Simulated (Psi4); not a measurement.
# Run report: PO, single-point calculation

PO (Phosphorus monoxide), multiplicity 2, computed with SCS-MP2/aug-cc-pVDZ, UHF (Psi4 1.11).

The run did not end well. The geometry was optimised with BP86/def2-SVP.

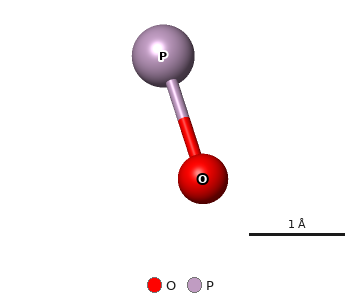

Fig. 1: The structure (ball-and-stick view, seen at an oblique angle). Bond lengths as drawn: O–P 1.52 Å.

**The input (calc.inp)**
```
memory 1600 MB

molecule {
  0 2
  O      0.000000     0.000000    -0.041299
  P      0.000000     0.000000     1.476417
  units angstrom
  symmetry c1
}

set {
  reference uhf
  freeze_core true
}

E, wfn = energy("scs-mp2/aug-cc-pVDZ", return_wfn=True)
print_variables()
```

Machine: 1 thread of Intel Xeon (Granite Rapids), 64 GiB of memory available, shared host.

Launched with:
```bash
psi4 calc.inp calc.out -n 1
```

**The program's output**
```
Psi4 1.11 release

   => Loading Basis Set <=

    Name: AUG-CC-PVDZ
    Role: ORBITAL
    Keyword: BASIS

         ---------------------------------------------------------
                                   SCF
                              UHF Reference
                        1 Threads,   1525 MiB Core
         ---------------------------------------------------------

  ==> Geometry <==

    Molecular point group: c1
    Full point group: C_inf_v

    Geometry (in Angstrom), charge = 0, multiplicity = 2:

       Center              X                  Y                   Z               Mass
    ------------   -----------------  -----------------  -----------------  -----------------
         O            0.000000000000     0.000000000000    -1.000866482731    15.994914619570
         P            0.000000000000     0.000000000000     0.516849517269    30.973761998420

  Running in c1 symmetry.

  Rotational constants: A = ************  B =      0.69382  C =      0.69382 [cm^-1]
  Rotational constants: A = ************  B =  20800.25288  C =  20800.25288 [MHz]
  Nuclear repulsion =   41.840018343616329

  Charge       = 0
  Multiplicity = 2
  Electrons    = 23
  Nalpha       = 12
  Nbeta        = 11

  ==> Algorithm <==

  SCF Algorithm Type is PK.
  DIIS enabled.
  MOM disabled.
  Fractional occupation disabled.
  Guess Type is SAD.
  Energy threshold   = 1.00e-08
  Density threshold  = 1.00e-08
  Integral threshold = 1.00e-12

  ==> Primary Basis <==

  Basis Set: AUG-CC-PVDZ
    Blend: AUG-CC-PVDZ
    Number of shells: 20
    Number of basis functions: 50
    Number of Cartesian functions: 54
    Spherical Harmonics?: true
    Max angular momentum: 2

  ==> Integral Setup <==

  Using in-core PK algorithm.
   Calculation information:
      Number of atoms:                   2
      Number of AO shells:              20
      Number of primitives:             78
      Number of atomic orbitals:        54
      Number of basis functions:        50

      Integral cutoff                 1.00e-12
      Number of threads:                 1

  Performing in-core PK
  Using 1626900 doubles for integral storage.
  We computed 22155 shell quartets total.
  Whereas there are 22155 unique shell quartets.

  ==> DiskJK: Disk-Based J/K Matrices <==

    J tasked:                  Yes
    K tasked:                  Yes
    wK tasked:                  No
    Memory [MiB]:             1144
    Schwarz Cutoff:          1E-12

  Minimum eigenvalue in the overlap matrix is 3.0657842069E-03.
  Reciprocal condition number of the overlap matrix is 7.5122570312E-04.
    Using symmetric orthogonalization.

  ==> Pre-Iterations <==

  SCF Guess: Superposition of Atomic Densities via on-the-fly atomic UHF (no occupation information).

   -------------------------
    Irrep   Nso     Nmo
   -------------------------
     A         50      50
   -------------------------
    Total      50      50
   -------------------------

  ==> Iterations <==

                        Total Energy        Delta E     RMS |[F,P]|

   @UHF iter SAD:  -414.75810943526886   -4.14758e+02   0.00000e+00
   @UHF iter   1:  -415.47225019377555   -7.14141e-01   9.45529e-03 DIIS/ADIIS
   @UHF iter   2:  -415.46397639489714    8.27380e-03   1.05037e-02 DIIS/ADIIS
   @UHF iter   3:  -415.57599572890956   -1.12019e-01   6.55945e-04 DIIS/ADIIS
   @UHF iter   4:  -415.57725455144225   -1.25882e-03   2.04481e-04 DIIS/ADIIS
   @UHF iter   5:  -415.57741258116624   -1.58030e-04   7.46052e-05 DIIS
   @UHF iter   6:  -415.57744517157687   -3.25904e-05   3.32510e-05 DIIS
   @UHF iter   7:  -415.57745393840730   -8.76683e-06   1.64766e-05 DIIS
   @UHF iter   8:  -415.57745654583948   -2.60743e-06   7.28111e-06 DIIS
   @UHF iter   9:  -415.57745704378738   -4.97948e-07   5.04787e-06 DIIS
[... 81 lines of further cycles ...]
   @UHF iter  91:  -415.57744378028474   -4.38863e-06   2.46170e-05 DIIS
   @UHF iter  92:  -415.57744887450997   -5.09423e-06   2.00034e-05 DIIS
   @UHF iter  93:  -415.57745922592943   -1.03514e-05   1.98099e-05 DIIS
   @UHF iter  94:  -415.57745048465864    8.74127e-06   2.27341e-05 DIIS
   @UHF iter  95:  -415.57743915066658    1.13340e-05   3.28865e-05 DIIS
   @UHF iter  96:  -415.57743645796347    2.69270e-06   3.61085e-05 DIIS
   @UHF iter  97:  -415.57743023439434    6.22357e-06   4.31495e-05 DIIS
   @UHF iter  98:  -415.57742965863827    5.75756e-07   4.38855e-05 DIIS
   @UHF iter  99:  -415.57743276318359   -3.10455e-06   4.02610e-05 DIIS
   @UHF iter 100:  -415.57744439006899   -1.16269e-05   2.76324e-05 DIIS

PsiException: Could not converge SCF iterations in 100 iterations.

  Failed to converge.

psi4.driver.p4util.exceptions.SCFConvergenceError: Could not converge SCF iterations in 100 iterations.

Printing out the relevant lines from the Psithon --> Python processed input file:
      symmetry c1
    """)
    core.IO.set_default_namespace("")
    core.set_global_option("REFERENCE", "uhf")
    core.set_global_option("FREEZE_CORE", "true")
--> E, wfn = energy("scs-mp2/aug-cc-pVDZ", return_wfn=True)
    print_variables()

!-------------------------------------------------------!
!                                                       !
!  Could not converge SCF iterations in 100 iterations. !
!                                                       !
!-------------------------------------------------------!

    Psi4 run time: 0:00:02.67
```

**What the run reported**

- outcome: not converged
- wall time: 4.2 s
- peak memory: 0.28 GiB

**Diagnosis**

The run did not converge: “Could not converge SCF iterations in 100 iterations.” Its last values are not results.
